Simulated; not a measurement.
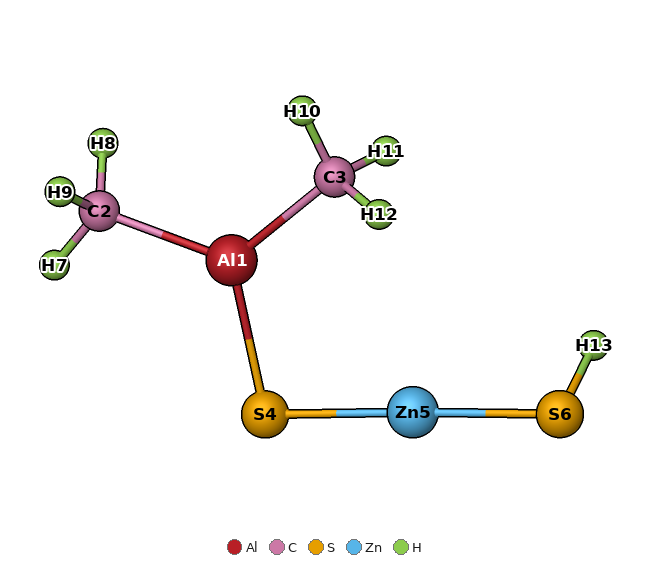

Harmonic vibrations computed with RKS PBE0-D4/def2-TZVP at a stationary point of the same level.

Is this a minimum or a saddle point?

Answer. A minimum: no imaginary frequency, and the lowest mode lies at 33 cm⁻¹.

How many vibrational modes are there, and where do they lie?

Answer. 33 modes: 33, 35, 47, 54, 60, 100, 106, 150, 177, 186, 341, 437, 470, 577, 604, 617, 643, 677, 712, 740, 1218, 1224, 1436, 1438, 1443, 1445, 2702, 3027, 3035, 3100, 3106, 3116, 3136 cm⁻¹.

The PBE0-D4/def2-TZVP vibrational analysis behind this (13 atoms in its input) needed 69 s of wall time on one NVIDIA H100 GPU, with 4 threads of AMD EPYC 7R13. The host and GPU were shared, and the program was a development build.
